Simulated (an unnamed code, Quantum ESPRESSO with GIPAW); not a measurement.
# ²⁹Si NMR of amorphous Si₁₀Ge₃O₂₆, atom by atom

The model of amorphous germanium-doped silica has 39 atoms (Si₁₀Ge₃O₂₆). It was melted and quenched by classical molecular dynamics and then relaxed with PBE. Each point is one Si atom, with its shielding from a GIPAW calculation (PBE, Quantum ESPRESSO), turned into a shift against tetramethylsilane by a line through measured crystals, and the mean angle at its bridging oxygens. All of them sit in tetrahedra with four bridging oxygens.

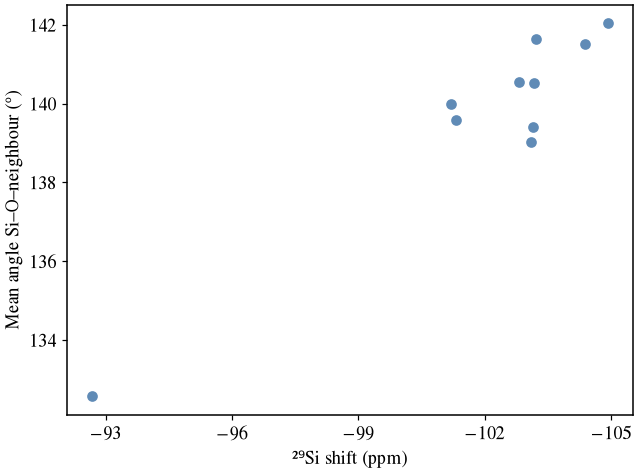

The shift falls as the angle opens, by 1.23 ppm a degree (correlation −0.96). How widely the values spread hangs on the fast quench and the small cell; the trend doesn't.

Measured cost of this study's runs, whether or not they are used above (PBE, Si10Ge3O26, 39 atoms), on shared hosts:

| program | run | k-mesh | cutoff | hardware | wall time |
| --- | --- | --- | --- | --- | --- |
| unnamed code | cell relaxation | 2×2×2 | 420 eV | 4 threads of Arm Neoverse V1 | 3.4 min |
| unnamed code | SCF and fields at the nuclei | 2×2×2 | 420 eV | 4 threads of Arm Neoverse V1 | 25 s |

Each time is that of one step. Some steps read the files of earlier runs, which need not all be listed here.

[This study's Quantum ESPRESSO runs used a patched development version (8.0dev).]
